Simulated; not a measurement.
# NaNb: a trial structure relaxed, part 3 of 3

Aim: relax a trial structure of NaNb and see where it ends.

DFT PBE, scalar-relativistic, plane waves, PAW. The steps go on from the part before.

## (6) Relaxing again on a mesh for the new cell

The input, input.yaml:

```yaml
crystal:
  lattice:
    - [0.0, 2.8634516127, 2.8634516127]
    - [2.8634516127, 0.0, 2.8634516127]
    - [2.8634516127, 2.8634516127, 0.0]
  atoms:
    - { symbol: Na, position: [0.0, 0.0, 0.0] }
    - { symbol: Nb, position: [0.5, 0.5, 0.5], spin: 1.46 }
basis:
  ecutwfc: 420
kpoints:
  mp_grid: { grid: [16, 16, 16] }
hamiltonian:
  xc: pbe
scf:
  occupations: { method: gaussian, width: 0.1 }
output:
  forces: true
  stress: true
  eigenvalues: true
  populations: true
  write_density: true
  write_potential: true
  elf: true
  volumetric_format: npy
magnetization:
  spin_polarized: true
relax:
  adjacent_minimum: "off"
  f_tol: 0.01
  max_steps: 80
  cell: { stress_tol: 0.05 }
```

Launch:

```console
$ dft run input.yaml --threads 1 --pin off --max-ram 2048MiB --backend cpu --events-out ev --progress --plain --runs-dir out
```

The log of the run, shortened:

```text
Warning: RAYON_NUM_THREADS=1 ignored (pool sized by the plan → 1); use --threads N
[...]
Pseudopotentials: kind: paw
Pseudopotential: Na, paw, valence charge 9, recommended cutoff 420 eV (normal), Na.paw
Pseudopotential: Nb, paw, valence charge 13, recommended cutoff 420 eV (normal), Nb.paw
Functional definition: PBE
[...]
Crystal: 2 atoms, lattice volume = 46.957 Å³
[...]
  cell:  # Å, volume = 46.9569 Å³
    - [0.0, 2.8634516127, 2.8634516127]
    - [2.8634516127, 0.0, 2.8634516127]
    - [2.8634516127, 2.8634516127, 0.0]
  atoms:
    - { symbol: Na, position: [0.0, 0.0, 0.0] }
    - { symbol: Nb, position: [0.5, 0.5, 0.5] }
--- Löwdin populations: 2 sites ---
  site symbol       q [e]    m [muB]
     0     Na      8.7681    -0.0209
     1     Nb     13.1090     1.9266
  spilling = 0.005586 (of n_electrons = 22.000000)
```

Run time: 30 s. Hardware: 1 thread of Arm Neoverse V1, shared host; peak memory 0.47 GiB.

The steps of the relaxation:

| step | energy from step 1 (eV/cell) | largest force component (eV/Å) | pressure (GPa) | volume (Å³) |
| --- | --- | --- | --- | --- |
| 1 | 0.0000 | 0.0000 | 0.01 | 46.96 |
| 2 | 0.0000 | 0.0000 | 0.01 | 46.96 |

Step 1 is the start. Step 2 repeats the geometry before it on a plane-wave basis chosen anew for that cell, so its energy need not be comparable with the rows above.

Lengths and angles in the start's conventional setting:

|  | before | after | change |
| --- | --- | --- | --- |
| a (Å) | 5.727 | 5.727 | 0.0 % |
| b (Å) | 5.727 | 5.727 | 0.0 % |
| c (Å) | 5.727 | 5.727 | 0.0 % |
| volume (Å³/atom) | 23.48 | 23.48 | 0.0 % |
| shortest distance (Å) | 2.863 | 2.863 | 0.0 % |
| space group (0.01 Å) | Fm-3m | Fm-3m | same |

The run keeps the 48 symmetry operations of the start, so it could not have lowered the symmetry.

Site by site:

```csv
atom,moment in the atom's sphere (μB),Löwdin electrons
Na1,0.10,8.77
Nb2,1.32,13.11
```

Axes a, b and c in the maps are those of this run's conventional cell (a, b, c = 5.727, 5.727, 5.727 Å).

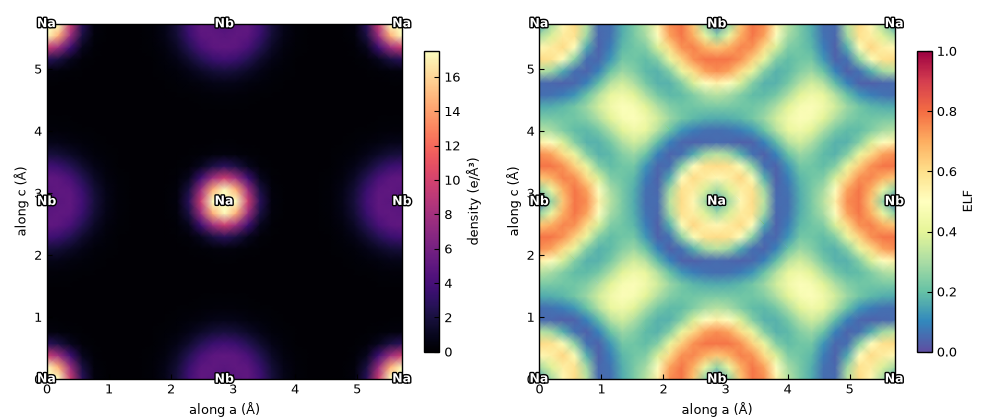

Density (left) and ELF (right) in a lattice plane of the grid's cell (edges 5.73 and 5.73 Å, at 0.000 of the third edge), which holds Na and Nb. Only atoms in the plane are labelled; the density scale stops at 17.50 e/Å³. Both are smooth fields of the valence electrons: close to the nuclei they are not physical.

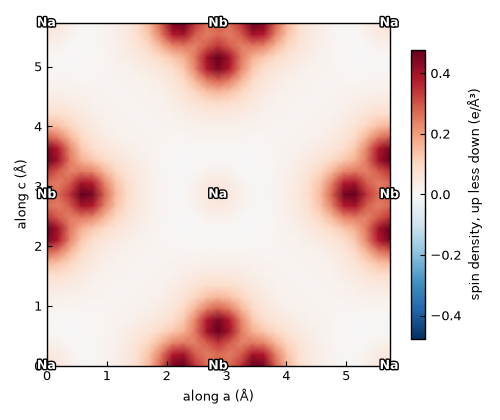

Spin density in a lattice plane of the grid's cell (edges 5.73 and 5.73 Å, at 0.000 of the third edge), which holds Na and Nb.

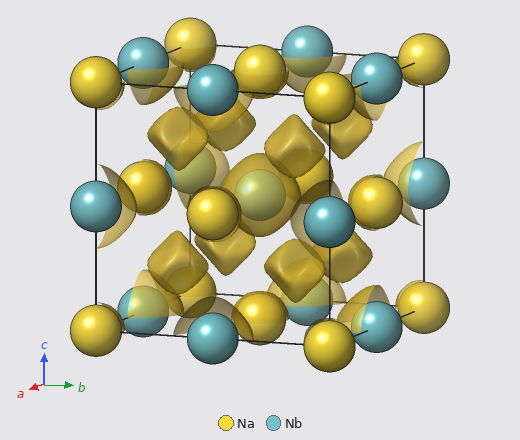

Surface of ELF = 0.53, drawn in one cell.

The highest ELF values outside the cores: 0.59 between the atoms, 2.3 Å from Na.

## (7) Summary of results

What follows sums up all 3 parts. Changes of volume or cell count from the first structure of part 1.

| quantity | value |
| --- | --- |
| symmetry at the end (tolerance 0.05 Å) | space group Fm-3m (No. 225) |
| conventional cell | a = 5.727 Å, b = 5.727 Å, c = 5.727 Å, α = 90.00°, β = 90.00°, γ = 90.00° |
| volume | 23.48 Å³/atom |
| energy over the elements | +2.22 eV/atom |
| gap on the mesh | none (metal) |
| total moment | 1.92 μB/cell |

In words: The space group Fm-3m (No. 225) is kept, and the volume per atom grows by 76.5 % from the first guess. With a positive formation energy it can't be a ground state. No finished test with a distortion of lower symmetry is shown, so the end may be a saddle point. Other magnetic orders were not searched.
